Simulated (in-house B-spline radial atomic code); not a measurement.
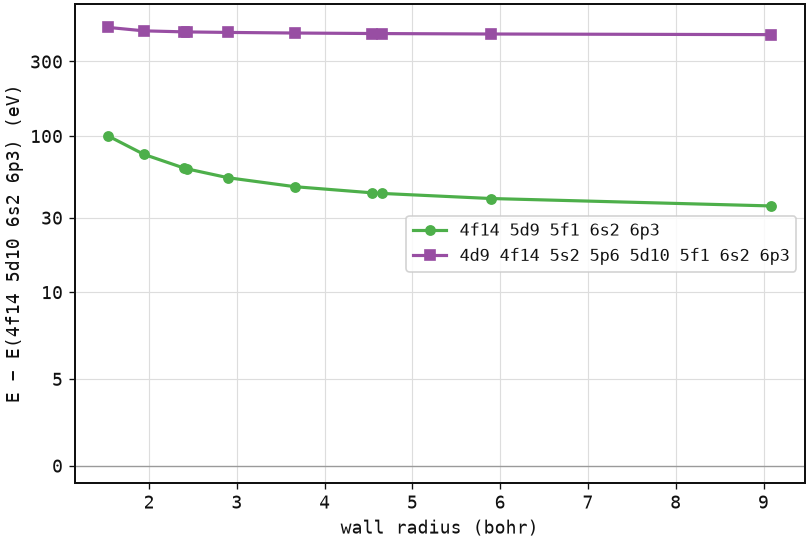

The neutral bismuth atom; electrons: [Xe] 4f14 5d10 6s2 6p3. It is put inside a hard spherical wall of varying radius. Theory: scalar-relativistic (spin-free one-electron X2C) PBE, spherical fractional occupations, Fermi nucleus, hard spherical wall, basis-set limit (computed with an in-house B-spline radial code). The runs are spin-unpolarised. The plot shows the energy of other fillings against the starting one at the same radius, on a scale that is linear within ±10 eV and logarithmic beyond.

Q: Does confinement change the order of these fillings?

A: Against 4f14 5d10 6s2 6p3: 4f14 5d9 5f1 6s2 6p3 lies 35.6 eV above it at 9.09 bohr and never crosses it, ending at 100.2 eV at 1.53 bohr; 4d9 4f14 5s2 5p6 5d10 5f1 6s2 6p3 lies 445.6 eV above it at 9.09 bohr and never crosses it, ending at 495.8 eV at 1.53 bohr. At the tightest wall the lowest of the fillings run is 4f14 5d10 6s2 6p3; others weren't tried.

Time and hardware: 30 timed runs behind this took 0.06 to 0.1 s of wall time each (median 0.06 s), on one thread (processor not recorded).
